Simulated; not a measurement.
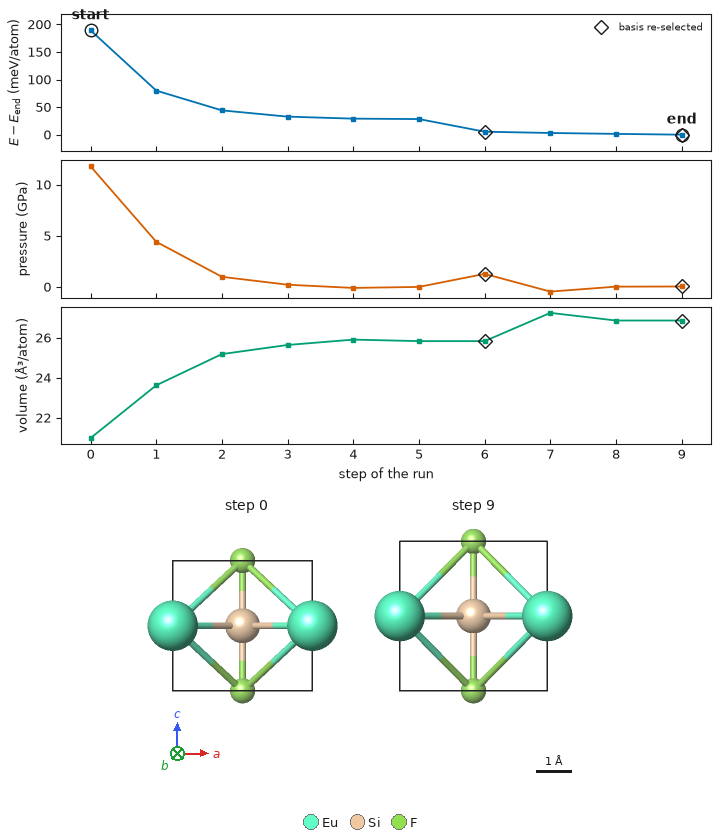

First and last geometry of a relaxation of a crystal of EuSiF (a generated structure, set up in P4/mmm) (coarse preliminary run), with the history of the run. A ball-and-stick model of the cell of the calculation, seen along the b axis.

Theory: DFT PBE, scalar-relativistic, plane waves, PAW.

The input:
```yaml
crystal:
  lattice:
    - [4.0725982, 0.0, 0.0]
    - [0.0, 4.0725982, 0.0]
    - [0.0, 0.0, 3.79606765]
  atoms:
    - { symbol: Eu, position: [0.0, 0.0, 0.5], spin: 7.0 }
    - { symbol: Si, position: [0.5, 0.5, 0.5] }
    - { symbol: F, position: [0.5, 0.5, 0.0] }
basis:
  ecutwfc: 420
kpoints:
  mp_grid: { grid: [4, 4, 4] }
hamiltonian:
  xc: pbe
scf:
  occupations: { method: gaussian, width: 0.1 }
  lower_state_search: "off"
output:
  forces: true
  stress: true
  eigenvalues: true
  populations: true
magnetization:
  spin_polarized: true
relax:
  adjacent_minimum: "off"
  f_tol: 0.04
  max_steps: 70
  cell: { stress_tol: 0.4 }
```

Run as
```bash
dft run input.yaml --threads 1 --pin off --max-ram 2560MiB --backend cpu --events-out ev --progress --plain --runs-dir out
```

> What do the curves and the structures tell?

It converged. The atoms keep their places relative to the cell (all moves are under 0.005 Å). The volume changes by +28.0 %, with a = b 4.073 → 4.300 Å (+5.6 %), c 3.796 → 4.357 Å (+14.8 %). Near-neighbour distances that change, for instance: Eu1–F3 3.449 → 3.741 Å, Si2–F3 1.898 → 2.178 Å, Eu1–Si2 2.880 → 3.041 Å. The space group stays P4/mmm (No. 123). Over 7 accepted moves (9 points after the start) the energy falls by 189 meV per atom. All forces vanish by symmetry, so only the cell relaxes. Pressure: 11.79 GPa at the start and 0.04 GPa at the end. At 2 points the geometry stayed and the basis and grid were re-selected for the new cell (energy shift of 22.9 meV per atom at most each time).

| step | E − E(0), meV/atom | pressure, GPa | volume, Å³/atom | note |
| --- | --- | --- | --- | --- |
| 0 | 0.00 | 11.79 | 20.987 |  |
| 1 | -109.26 | 4.41 | 23.622 |  |
| 2 | -145.13 | 0.99 | 25.180 |  |
| 3 | -156.47 | 0.21 | 25.635 |  |
| 4 | -160.11 | -0.10 | 25.902 |  |
| 5 | -160.88 | 0.00 | 25.827 |  |
| 6 | -183.77 | 1.27 | 25.827 | same geometry, new basis |
| 7 | -186.11 | -0.46 | 27.237 |  |
| 8 | -187.73 | 0.03 | 26.855 |  |
| 9 | -189.19 | 0.04 | 26.855 | same geometry, new basis |

Limits of the set-up: the k-point mesh may be coarse for a cell with partly filled bands; 4f states are treated without a Hubbard U.

Cost: the PBE cell relaxation behind this (3 atoms in its input) took 25 s of wall time on one thread of Intel Xeon 6975P-C (Granite Rapids), with a peak memory of 0.44 GiB. The host was shared, so the time is rough. The program was a development build.
